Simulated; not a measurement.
# Phonon-limited resistivity of HfW2 in the C11b ordering

Wanted: the electron–phonon coupling λ, α²F(ω) and the phonon-limited resistivity of HfW2 in the C11b ordering, on meshes from cheap to dear.

Calculated with an electronic-structure code; DFT PBEsol, scalar-relativistic, plane waves, PAW.

The structure was built from a prototype and need not be the compound's stable phase.

**1. Set-up**

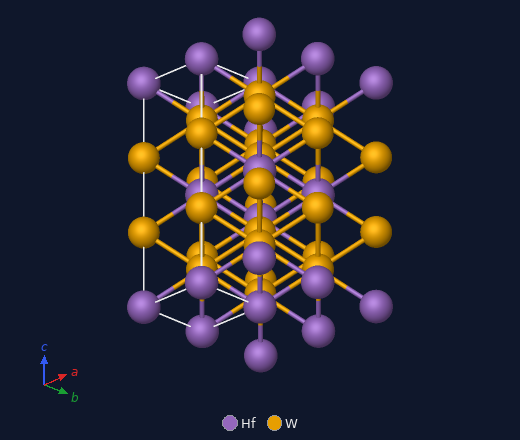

The cell as given, from a free direction (hafnium purple, tungsten orange). 2×2×1 cells are drawn. This picture shows the conventional cell, with its axes. Some periodic images of atoms are drawn too.

**2. Rough relaxation**

Large forces or a large pressure at the start call for a first relaxation with loose thresholds.

input.yaml reads:

```yaml
crystal:
  lattice:
    - [3.30196, 0.0, 0.0]
    - [0.0, 3.30196, 0.0]
    - [1.65098, 1.65098, 4.95293]
  atoms:
    - { symbol: Hf, position: [0.0, 0.0, 0.0] }
    - { symbol: W, position: [0.66666667, 0.66666667, 0.66666667] }
    - { symbol: W, position: [0.33333333, 0.33333333, 0.33333333] }
kpoints:
  mp_grid: { grid: [6, 6, 6] }
hamiltonian:
  xc: pbesol
scf:
  occupations: { method: gaussian, width: 0.1 }
output:
  forces: true
  stress: true
  eigenvalues: true
relax:
  adjacent_minimum: "off"
  f_tol: 0.05
  max_steps: 80
  cell: { stress_tol: 0.5 }
```

The run is started by

```sh
$ dft run input.yaml --threads 4 --pin off --max-ram 8192MiB --backend cpu --events-out ev --progress --plain --runs-dir out
```

Numbers of over 12 decimals in the logs are rounded to 6 here.

The log of the run:

```text
The last accepted step is kept in <dir> (removed where the run ends without a failure and the disk answers)
Engine: dft, aarch64-unknown-linux-gnu
Pseudopotentials: kind: paw
Pseudopotential: Hf, paw, valence charge 26, recommended cutoff 420 eV (normal), Hf.paw
Pseudopotential: W, paw, valence charge 14, recommended cutoff 420 eV (normal), W.paw
Functional definition: PBEsol
  exchange = pbesol_x
  correlation = pbesol_c
Crystal: 3 atoms, lattice volume = 54.001 Å³
Basis set: ecut = 420 eV, 1093 PW (Γ), exchange–correlation on 48×48×80 points (8 copies of the dense FFT grid, shifted against one another)
Bands: 33, of which v1, the nominal top of the filled ones, is band 27 counted from 1 (26 counted from 0)
Symmetry: 16 space group operations
Space group: I4/mmm (ITA 139), of the structure as read, at distance tolerance 3.8e-5 Å
k-points: 30 of 216
Non-local potential: Hf, projectors of the file, l = 0: 3, l = 1: 2, l = 2: 2, l = 3: 3
Non-local potential: W, projectors of the file, l = 0: 3, l = 1: 2, l = 2: 2, l = 3: 1
PAW form: soft (Blöchl's): semilocal exchange-correlation on the pseudo side does not see the compensation charge
PAW frozen core: Hf, regenerated for the run's functional, and the local potential with it (the file was generated under x = pbe(κ = 0.804, μ = 0.219515), c = pbe(β = 0.066725))
PAW frozen core: W, regenerated for the run's functional, and the local potential with it (the file was generated under x = pbe(κ = 0.804, μ = 0.219515), c = pbe(β = 0.066725))
PAW one-centre angular grid: Hf, 590 points (default); XC on 64 Gauss nodes
PAW one-centre angular grid: W, 590 points (default); XC on 64 Gauss nodes
Initial density: superposition of atomic densities (neutral atoms: chi_scale 0, normalization atom), corrected by the library's trained network
Initial wavefunctions: pseudopotential atomic-orbital guess
Functional: x = pbesol(κ = 0.804, μ = 0.123457), c = pbesol(β = 0.046)
SCF iter   1: F=—  HF=-36110.714450 eV  |F-HF|=—  |Δ(HF+E_count)|=         —  Δρ=7.04e-3  dr2=7.53e-2  ethr=1.77e-3  ⟨swp⟩=4.8  Hψ=3692  notcnv=0
preconditioner: auto → Kerker (q_TF=auto, 2.728 Å⁻¹)  [metal: Δε(μ)=0.018 eV  Ē_g=12.677 eV  σ=0.100 eV  W_gap=0.10  n_scr=24 (ndim 8)  ℏωp=30.3 eV  f_vac=0.000  D(μ)=3.78/eV (n_scr^D=32)]
SCF iter   2: F=—  HF=-36110.706209 eV  |F-HF|=—  |Δ(HF+E_count)|=   8.24e-3  Δρ=4.17e-3  dr2=2.70e-2  ethr=1.40e-4  ⟨swp⟩=1.1  Hψ=1233  notcnv=0  defer=1
SCF iter   3: F=—  HF=-36110.701411 eV  |F-HF|=—  |Δ(HF+E_count)|=   4.80e-3  Δρ=7.80e-4  dr2=3.33e-4  ethr=4.99e-5  ⟨swp⟩=2.1  Hψ=1268  notcnv=0  defer=1
SCF iter   4: F=—  HF=-36110.700957 eV  |F-HF|=—  |Δ(HF+E_count)|=   4.54e-4  Δρ=4.42e-4  dr2=1.21e-4  ethr=6.16e-7  ⟨swp⟩=2.6  Hψ=1741  notcnv=0  defer=1
SCF iter   5: F=—  HF=-36110.700920 eV  |F-HF|=—  |Δ(HF+E_count)|=   3.62e-5  Δρ=7.03e-5  dr2=3.22e-6  ethr=2.25e-7  ⟨swp⟩=2.0  Hψ=1390  notcnv=0  defer=1
SCF iter   6: F=—  HF=-36110.700912 eV  |F-HF|=—  |Δ(HF+E_count)|=   8.73e-6  Δρ=1.55e-5  dr2=8.98e-8  ethr=1.85e-10  ⟨swp⟩=7.6  Hψ=4919  notcnv=0
SCF iter   7: F=-36110.700912 eV  HF=-36110.700912 eV  |F-HF|=2.70e-8  |Δ(HF+E_count)|=   4.16e-8  Δρ=3.45e-6  dr2=4.53e-9  ethr=1.66e-10  ⟨swp⟩=4.1  Hψ=3272  notcnv=0
SCF 1 converged in 7 iterations: F = -36110.700912 eV  dr2 = 4.53e-9
  greatest PAW one-centre occupation: 1.000 electrons in one spin orbital (limit 2), on the W atom at site 2 (counted from 0), in its partial waves of l = 0
relax step   1: F+E_penalty+E_count = -36110.70091172 eV  Δ(F+E_penalty+E_count) = +0.000e0 eV  max|allowed force component| = 2.291e0 eV/Å  Δτ_max = 0.0000 Å  P = -12.361 GPa  Ω = 54.001 Å³  (7 SCF iters, dr2 threshold 1.00e-7 eV, accepted)
Crystal: 3 atoms, lattice volume = 49.569 Å³
Basis set: ecut = 420 eV, 965 PW (Γ), exchange–correlation on 48×48×80 points (8 copies of the dense FFT grid, shifted against one another)
Initial density: handed on by an earlier stage of this run
Initial wavefunctions: those handed on with the density
iter 1 solved again at ethr=4.61e-4 eV; its pass at ethr=3.10e-3 eV (dr2=2.49e-1 eV) is discarded
SCF iter   1: F=—  HF=-36110.828358 eV  |F-HF|=—  |Δ(HF+E_count)|=         —  Δρ=2.31e-2  dr2=2.50e-1  ethr=4.61e-4  ⟨swp⟩=1.0  Hψ=5506  notcnv=0
preconditioner: auto → Kerker (q_TF=auto, 2.768 Å⁻¹)  [metal: Δε(μ)=0.081 eV  Ē_g=13.116 eV  σ=0.100 eV  W_gap=0.40  n_scr=20 (ndim 8)  ℏωp=31.6 eV  f_vac=0.000  D(μ)=2.82/eV (n_scr^D=32)]
SCF iter   2: F=—  HF=-36110.798407 eV  |F-HF|=—  |Δ(HF+E_count)|=   3.00e-2  Δρ=1.34e-2  dr2=9.74e-2  ethr=4.61e-4  ⟨swp⟩=1.0  Hψ=991  notcnv=0
SCF iter   3: F=—  HF=-36110.781264 eV  |F-HF|=—  |Δ(HF+E_count)|=   1.71e-2  Δρ=1.44e-3  dr2=1.34e-3  ethr=1.80e-4  ⟨swp⟩=2.3  Hψ=1341  notcnv=0
SCF iter   4: F=—  HF=-36110.781308 eV  |F-HF|=—  |Δ(HF+E_count)|=   4.45e-5  Δρ=8.50e-4  dr2=2.51e-4  ethr=2.48e-6  ⟨swp⟩=2.0  Hψ=1740  notcnv=0
SCF iter   5: F=—  HF=-36110.780871 eV  |F-HF|=—  |Δ(HF+E_count)|=   4.37e-4  Δρ=2.19e-4  dr2=2.61e-5  ethr=4.65e-7  ⟨swp⟩=2.3  Hψ=1744  notcnv=0
SCF iter   6: F=—  HF=-36110.780865 eV  |F-HF|=—  |Δ(HF+E_count)|=   5.61e-6  Δρ=5.60e-5  dr2=1.77e-6  ethr=4.83e-8  ⟨swp⟩=2.4  Hψ=1489  notcnv=0
SCF iter   7: F=-36110.780865 eV  HF=-36110.780865 eV  |F-HF|=9.64e-8  |Δ(HF+E_count)|=   3.95e-7  Δρ=1.25e-5  dr2=8.03e-8  ethr=5.56e-10  ⟨swp⟩=6.3  Hψ=4188  notcnv=0
SCF 2 converged in 7 iterations: F = -36110.780865 eV  dr2 = 8.03e-8
relax step   2: F+E_penalty+E_count = -36110.78086465 eV  Δ(F+E_penalty+E_count) = -7.995e-2 eV  max|allowed force component| = 3.286e0 eV/Å  Δτ_max = 0.1950 Å  P = +14.790 GPa  Ω = 49.569 Å³  energy of the carried Pulay correction = +1.466e-3 eV  (7 SCF iters, dr2 threshold 3.00e-7 eV, accepted)
Crystal: 3 atoms, lattice volume = 51.610 Å³
Basis set: ecut = 420 eV, 1005 PW (Γ), exchange–correlation on 48×48×80 points (8 copies of the dense FFT grid, shifted against one another)
iter 1 solved again at ethr=3.21e-4 eV; its pass at ethr=3.10e-3 eV (dr2=1.73e-1 eV) is discarded
SCF iter   1: F=—  HF=-36111.131919 eV  |F-HF|=—  |Δ(HF+E_count)|=         —  Δρ=1.60e-2  dr2=1.72e-1  ethr=3.21e-4  ⟨swp⟩=1.0  Hψ=5727  notcnv=0
preconditioner: auto → Kerker (q_TF=auto, 2.749 Å⁻¹)  [metal: Δε(μ)=0.002 eV  Ē_g=13.054 eV  σ=0.100 eV  W_gap=0.01  n_scr=20 (ndim 8)  ℏωp=31.0 eV  f_vac=0.000  D(μ)=4.53/eV (n_scr^D=54)]
SCF iter   2: F=—  HF=-36111.114792 eV  |F-HF|=—  |Δ(HF+E_count)|=   1.71e-2  Δρ=9.27e-3  dr2=5.94e-2  ethr=3.18e-4  ⟨swp⟩=1.0  Hψ=998  notcnv=0
SCF iter   3: F=—  HF=-36111.106385 eV  |F-HF|=—  |Δ(HF+E_count)|=   8.41e-3  Δρ=1.12e-3  dr2=1.05e-3  ethr=1.10e-4  ⟨swp⟩=2.9  Hψ=1629  notcnv=0
SCF iter   4: F=—  HF=-36111.105620 eV  |F-HF|=—  |Δ(HF+E_count)|=   7.65e-4  Δρ=7.29e-4  dr2=2.08e-4  ethr=1.95e-6  ⟨swp⟩=2.0  Hψ=1717  notcnv=0
SCF iter   5: F=—  HF=-36111.105582 eV  |F-HF|=—  |Δ(HF+E_count)|=   3.88e-5  Δρ=1.83e-4  dr2=1.07e-5  ethr=3.85e-7  ⟨swp⟩=2.1  Hψ=1598  notcnv=0  defer=1
SCF iter   6: F=—  HF=-36111.105579 eV  |F-HF|=—  |Δ(HF+E_count)|=   2.64e-6  Δρ=2.75e-5  dr2=5.04e-7  ethr=1.98e-8  ⟨swp⟩=2.0  Hψ=1670  notcnv=0  defer=1
SCF iter   7: F=-36111.105579 eV  HF=-36111.105579 eV  |F-HF|=4.30e-8  |Δ(HF+E_count)|=   3.75e-8  Δρ=7.58e-6  dr2=3.20e-8  ethr=5.56e-10  ⟨swp⟩=6.2  Hψ=4306  notcnv=0
SCF 3 converged in 7 iterations: F = -36111.105579 eV  dr2 = 3.20e-8
relax step   3: F+E_penalty+E_count = -36111.10557878 eV  Δ(F+E_penalty+E_count) = -3.247e-1 eV  max|allowed force component| = 8.837e-1 eV/Å  Δτ_max = 0.1105 Å  P = -2.371 GPa  Ω = 51.610 Å³  energy of the carried Pulay correction = +7.758e-4 eV  (7 SCF iters, dr2 threshold 3.00e-7 eV, accepted)
[...]
relax step   4: F+E_penalty+E_count = -36111.13250615 eV  Δ(F+E_penalty+E_count) = -2.693e-2 eV  max|allowed force component| = 1.419e-2 eV/Å  Δτ_max = 0.0355 Å  P = -2.103 GPa  Ω = 51.951 Å³  energy of the carried Pulay correction = +6.630e-4 eV  (8 SCF iters, dr2 threshold 3.00e-7 eV, accepted)
[...]
relax step   5: F+E_penalty+E_count = -36111.13624879 eV  Δ(F+E_penalty+E_count) = -3.743e-3 eV  max|allowed force component| = 1.405e-2 eV/Å  Δτ_max = 0.0045 Å  P = +0.375 GPa  Ω = 51.323 Å³  energy of the carried Pulay correction = +8.711e-4 eV  (6 SCF iters, dr2 threshold 3.00e-7 eV, accepted)
Initial wavefunctions: pseudopotential atomic-orbital guess (no wavefunctions were taken with the density)
iter 1 solved again at ethr=2.29e-8 eV; its pass at ethr=3.10e-3 eV (dr2=1.24e-5 eV) is discarded
SCF iter   1: F=—  HF=-36111.135412 eV  |F-HF|=—  |Δ(HF+E_count)|=         —  Δρ=1.15e-4  dr2=8.80e-7  ethr=2.29e-8  ⟨swp⟩=3.6  Hψ=6290  notcnv=0
preconditioner: auto → Kerker (q_TF=auto, 2.752 Å⁻¹)  [metal: Δε(μ)=0.022 eV  Ē_g=13.048 eV  σ=0.100 eV  W_gap=0.12  n_scr=20 (ndim 8)  ℏωp=31.1 eV  f_vac=0.000  D(μ)=3.56/eV (n_scr^D=32)]
SCF iter   2: F=—  HF=-36111.135410 eV  |F-HF|=—  |Δ(HF+E_count)|=   1.49e-6  Δρ=6.55e-5  dr2=4.77e-7  ethr=1.63e-9  ⟨swp⟩=2.9  Hψ=1810  notcnv=0
SCF iter   3: F=—  HF=-36111.135410 eV  |F-HF|=—  |Δ(HF+E_count)|=   3.08e-8  Δρ=3.78e-5  dr2=1.19e-7  ethr=8.84e-10  ⟨swp⟩=2.0  Hψ=1333  notcnv=0
SCF iter   4: F=—  HF=-36111.135410 eV  |F-HF|=—  |Δ(HF+E_count)|=   1.99e-8  Δρ=1.10e-5  dr2=1.02e-8  ethr=2.21e-10  ⟨swp⟩=2.9  Hψ=1825  notcnv=0
iter 5 did not close the SCF: its close was put off for the readings that it lacked (scf_convergence_deferred on its scf_iter line)
SCF iter   5: F=-36111.135410 eV  HF=-36111.135410 eV  |F-HF|=3.64e-11  |Δ(HF+E_count)|=   2.96e-9  Δρ=1.97e-6  dr2=3.33e-10  ethr=1.89e-11  ⟨swp⟩=2.0  Hψ=1692  notcnv=0
SCF iter   6: F=-36111.135410 eV  HF=-36111.135410 eV  |F-HF|=0.00e0  |Δ(HF+E_count)|=  6.55e-11  Δρ=2.21e-7  dr2=8.46e-12  ethr=1.00e-12  ⟨swp⟩=2.4  Hψ=3373  notcnv=0
SCF 6 converged in 6 iterations: F = -36111.135410 eV  dr2 = 8.46e-12
relax step   6: F+E_penalty+E_count = -36111.13541037 eV  Δ(F+E_penalty+E_count) = +8.384e-4 eV  max|allowed force component| = 1.418e-2 eV/Å  Δτ_max = 0.0000 Å  P = +0.374 GPa  Ω = 51.323 Å³  stress off target by 4.92e-1 GPa  SCF on the basis re-selected at this cell (its energy is not comparable with the rows above)  (6 SCF iters)
basis re-selected at this cell: Δ(F+E_penalty+E_count) = +8.384e-4 eV, ΔP = -0.001 GPa vs the last step (what re-selecting the basis moved, of the pressure what is left beyond the Pulay correction that the steps carried, after the strain that the cell walked since its last selection, with what the two solves' SCF thresholds leave and, on support functions, any second-order correction that the steps lacked; it is no m [...]
SCF converged after 6 iterations
Free energy (F): -36111.135410 eV
Harris-Foulkes:  -36111.135410 eV  (|F-HF|=0.00e0)
Internal energy: -36111.117593 eV  (E = F + TS)
E sigma→0 (E₀):  -36111.126502 eV
Entropy (-TS):   -0.017817 eV (-5.939 meV/atom)
Fermi energy:    21.872621 eV
--- Per-component energies (eV) ---
  E_band       = -49.020216
  E_kinetic    = 1329.216011
  E_local      = -6348.233295  (includes V_loc(G=0)·N_el)
  E_nonlocal   = -1229.345490
  E_hartree    = 2891.407641
  E_xc         = -829.390948
  E_vxc        = -744.926956  (∫ρ·V_xc dr)
  E_paw        = -23681.246596  (= ΣΔE_a)
  E_vpaw       = 1161.454482  (= ΣTr[D̂ρ^β])
  E_aug_tail   = -0.000116  (compensation charges beyond the density's cutoff)
  E_ewald      = -8245.219477
  E_core_change = 1.694676  (= ΣΔE_core)
  E_smearing   = -0.017817  (= −TS)
  E_closure    = 0.000000  (closes the sum)
  Σ components = -36111.135410   (vs F -36111.135410, Δ=0.00e0)
--- Forces (eV/Å), atoms counted from 1 ---
  atom   1  Hf    -0.00000000    -0.00000000     0.00000000
  atom   2  W     -0.00000000     0.00000000    -0.01417860
  atom   3  W     -0.00000000     0.00000000     0.01417860
  max |Σ_I F_I| component: 1.73e-18 eV/Å
--- Stress (GPa, compression-positive) ---
        0.314668       0.000000       0.000000
        0.000000       0.314668       0.000000
        0.000000       0.000000       0.492417
  P = ⅓ Tr σ = 0.3739 GPa (3.739 kbar)
--- Band table (eV; the first three rows and the last of 30) ---
  k-point 0: bands = [... 23 lower, 19.8036, 21.7938, 21.7938, 21.8526, 23.7576, 23.7576, 25.0228, 25.2506, ... 2 higher]
  k-point 1: bands = [... 23 lower, 20.2505, 21.7869, 21.7869, 21.9164, 23.2707, 23.2707, 24.8236, 25.0084, ... 2 higher]
  k-point 2: bands = [... 23 lower, 21.2511, 21.7869, 21.7869, 22.0609, 22.7002, 22.7002, 23.7759, 25.0901, ... 2 higher]
  k-point 29: bands = [... 23 lower, 20.0492, 20.0601, 20.6348, 22.4456, 23.3231, 24.9693, 25.3587, 25.6741, ... 2 higher]
--- Relaxed structure (5 steps of the walk, 5 accepted, 1 SCFs on fresh bases) ---
  F+E_penalty+E_count = -36111.13541037 eV   max|allowed force component| = 1.418e-2 eV/Å   (the final SCF, on the basis selected at the relaxed cell)
  cell:  # Å, volume = 51.3231 Å³
    - [3.202202, 0, 0.0]
    - [0, 3.202202, 0.0]
    - [1.601101, 1.601101, 5.005130]
  atoms:
    - { symbol: Hf, position: [-4.669891629067523e-19, -4.669891629067528e-19, 9.339783258135052e-19] }
    - { symbol: W, position: [0.678317, 0.678317, 0.643365] }
    - { symbol: W, position: [0.321683, 0.321683, 0.356635] }
```

The job ended after 6.8 s (4 threads of Arm Neoverse V1, shared host; peak memory 0.4 GiB).

The steps of the relaxation:

```
step  energy less that of the first step (eV)  largest force component (eV/Å)  pressure (GPa)  volume (Å³)
   1                                   0.0000                          2.2907          -12.36        54.00
   2                                  -0.0800                          3.2861           14.79        49.57
   3                                  -0.4047                          0.8837           -2.37        51.61
   4                                  -0.4316                          0.0142           -2.10        51.95
   5                                  -0.4353                          0.0140            0.37        51.32
  6*                                  -0.4345                          0.0142            0.37        51.32
```

Relaxation steps marked * repeat the geometry before them on a plane-wave basis chosen anew for their cell, so energy and pressure can jump there.

Forces are held to the 16 operations that the run works with; a distortion that breaks them can't arise in this run.

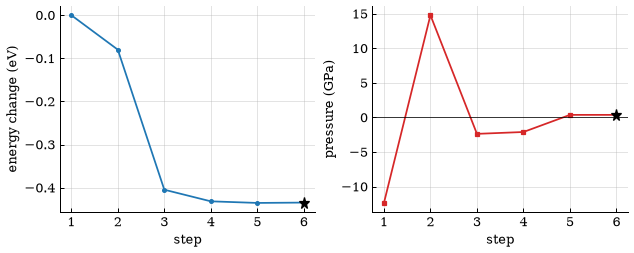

Energy and pressure along the relaxation. Stars mark steps on a basis chosen anew.

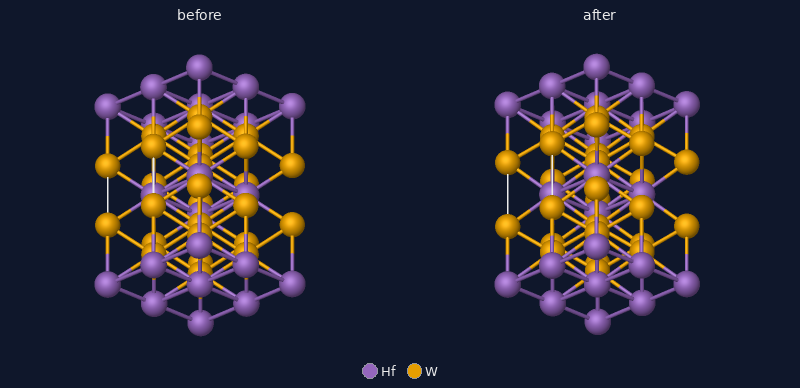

Before and after, at one scale.

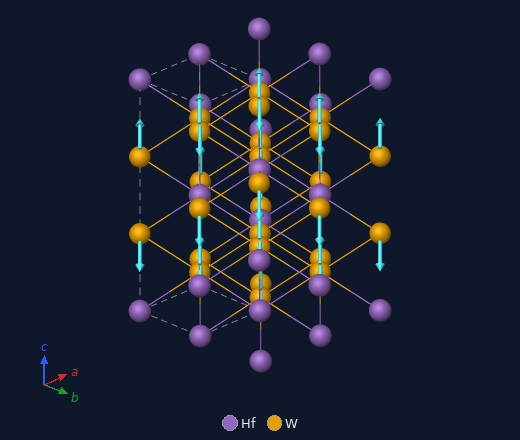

Displacements in the relaxation, exaggerated, measured against the changing cell; the longest in the cell stands for 0.12 Å. 2×2×1 conventional cells are drawn. Some periodic images of atoms are drawn too.

```
conventional cell, symmetrised  before   after  change
                         a (Å)   3.302   3.202  -3.0 %
                         b (Å)   3.302   3.202  -3.0 %
                         c (Å)   9.906  10.010  +1.1 %
              volume (Å³/atom)   18.00   17.11  -5.0 %
```

The atoms that moved most (Å, as changes of fractional coordinates times the final cell):

```
atom     dx     dy      dz  length
  W2  0.000  0.000  -0.117   0.117
  W3  0.000  0.000   0.117   0.117
```

Final coordinates:

```cif
data_structure
_symmetry_space_group_name_H-M 'P 1'
_symmetry_Int_Tables_number 1
_cell_length_a 3.2022
_cell_length_b 3.2022
_cell_length_c 5.4935
_cell_angle_alpha 73.055
_cell_angle_beta 73.055
_cell_angle_gamma 90.000
_cell_volume 51.32
loop_
_atom_site_label
_atom_site_type_symbol
_atom_site_fract_x
_atom_site_fract_y
_atom_site_fract_z
_atom_site_occupancy
Hf1 Hf 0.00000 0.00000 0.00000 1
W2 W 0.67832 0.67832 0.64337 1
W3 W 0.32168 0.32168 0.35663 1
```

This step gave:

* pressure: 0.3739 GPa
* volume per atom: 17.11 Å³
* metallic on mesh: yes
* gap on the k-mesh: 0 eV

The largest force is now 0.014 eV/Å and the largest stress component 0.49 GPa.

**3. Relaxation**

Lattice constant and positions set the bands and the force constants, so the cell is relaxed first.

input.yaml, the sections that differ from step 2:

```yaml
crystal:
  lattice:
    - [3.2022021252, 0.0, 0.0]
    - [0.0, 3.2022021252, 0.0]
    - [1.6011010626, 1.6011010626, 5.0051297155]
  atoms:
    - { symbol: Hf, position: [0.0, 0.0, 0.0] }
    - { symbol: W, position: [0.6783173922, 0.6783173922, 0.6433652156] }
    - { symbol: W, position: [0.3216826078, 0.3216826078, 0.3566347844] }
kpoints:
  mp_grid: { grid: [10, 10, 10] }
relax:
  adjacent_minimum: "off"
  f_tol: 0.005
  max_steps: 80
  cell: { stress_tol: 0.05 }
# hamiltonian, scf, output: as in step 2
```

The log of the run:

```text
[the first part of the log is left out]
  E_paw        = -23681.279947  (= ΣΔE_a)
  E_vpaw       = 1161.371096  (= ΣTr[D̂ρ^β])
  E_aug_tail   = -0.000118  (compensation charges beyond the density's cutoff)
  E_ewald      = -8244.521875
  E_core_change = 1.694676  (= ΣΔE_core)
  E_smearing   = -0.015266  (= −TS)
  E_closure    = 0.000000  (closes the sum)
  Σ components = -36111.153975   (vs F -36111.153975, Δ=0.00e0)
--- Forces (eV/Å), atoms counted from 1 ---
  atom   1  Hf    -0.00000000    -0.00000000     0.00000000
[...]
-0.000000      -0.008871       0.000000
       -0.000000       0.000000      -0.010346
  P = ⅓ Tr σ = -0.0094 GPa (-0.094 kbar)
--- Band table (eV; the first three rows and the last of 102) ---
[...]
--- Relaxed structure (3 steps of the walk, 2 accepted, 1 SCFs on fresh bases) ---
[...]
cell:  # Å, volume = 51.3431 Å³
    - [3.207663, 0, 0]
    - [0, 3.207663, 0]
    - [1.603831, 1.603831, 4.990048]
  atoms:
    - { symbol: Hf, position: [0, 0, 0.0] }
    - { symbol: W, position: [0.678259, 0.678259, 0.643482] }
    - { symbol: W, position: [0.321741, 0.321741, 0.356518] }
```

It took 12 s on 4 threads; peak memory 0.48 GiB; 48 s of CPU time.

Step by step:

```
step  energy less that of the first step (eV)  largest force component (eV/Å)  pressure (GPa)  volume (Å³)
   1                                   0.0000                          0.0090            0.10        51.32
   2                                   0.0010                          0.0230           -0.17        51.39
   3                                  -0.0004                          0.0027           -0.01        51.34
   4                                  -0.0004                          0.0027           -0.01        51.34
```

The log counts 1 steps on a newly chosen plane-wave basis, not all of them marked here; energy and pressure can jump at such steps. Relaxation step 2 was tried and not accepted.

```
conventional cell, symmetrised  before  after  change
                         a (Å)   3.202  3.208  +0.2 %
                         b (Å)   3.202  3.208  +0.2 %
                         c (Å)  10.010  9.980  -0.3 %
              volume (Å³/atom)   17.11  17.11  +0.0 %
```

The relaxed structure:

```xyz
3
Lattice="3.2077 0.0000 0.0000 0.0000 3.2077 0.0000 1.6038 1.6038 4.9900" Properties=species:S:1:pos:R:3 pbc="T T T"
Hf    0.0000    0.0000    0.0000
W     3.2077    3.2077    3.2110
W     1.6038    1.6038    1.7790
```

This step gave:

| Quantity | Value |
| --- | --- |
| pressure | -0.009363 GPa |

The largest force is now 0.0027 eV/Å and the largest stress component 0.010 GPa.

(Part 1 of 4 ends here.)

[Logs are printed without paths, hosts, clocks, repeated set-up lines and the standing remarks that a program may print on its own settings, such as how far it seeks lower states.]

[Hosts, paths, dates, database ids (printed as entryN), source tags and the programs' standing remarks are cut or masked in the printed files.]
